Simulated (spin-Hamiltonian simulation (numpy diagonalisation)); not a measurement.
# EPR of an arsenic-centred radical at 9.6 and 130 GHz

Powder spectra of an arsenic-centred radical, simulated with one spin Hamiltonian at two microwave frequencies and drawn against g in place of the field. Parameters: spin S = 1/2; g = 2.0122, 2.0219 and 2.0228 along x, y and z; A⊥(⁷⁵As) = 885 MHz and A∥(⁷⁵As) = 948 MHz. The lines are 3 mT wide (peak to peak).

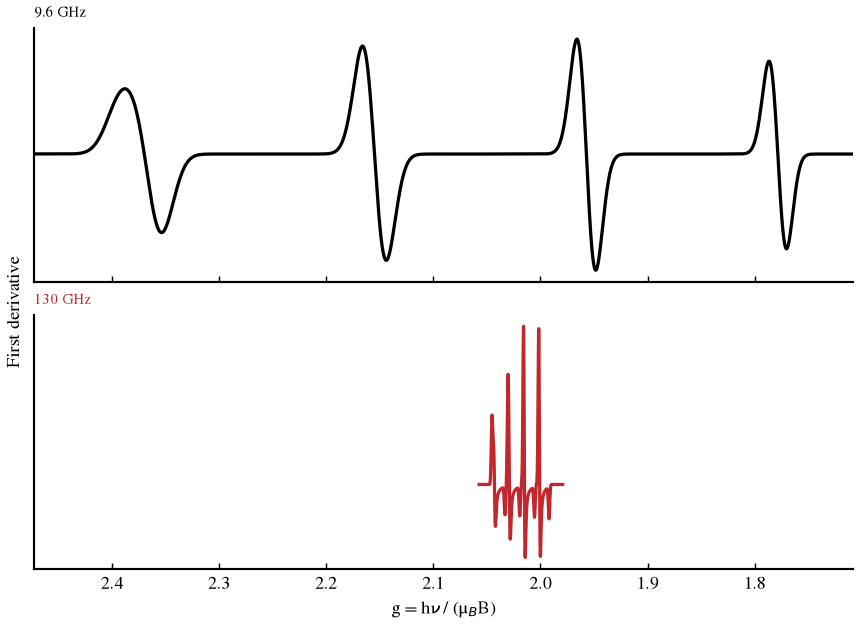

On this scale the two ends of the g tensor, 2.0228 and 2.0122, stay in place. In field they move apart in proportion to the frequency: 1.79 mT at 9.6 GHz and 24.2 mT at 130 GHz. The hyperfine splitting by ⁷⁵As is about the same in field at each frequency, so on the g scale it shrinks as the frequency grows.
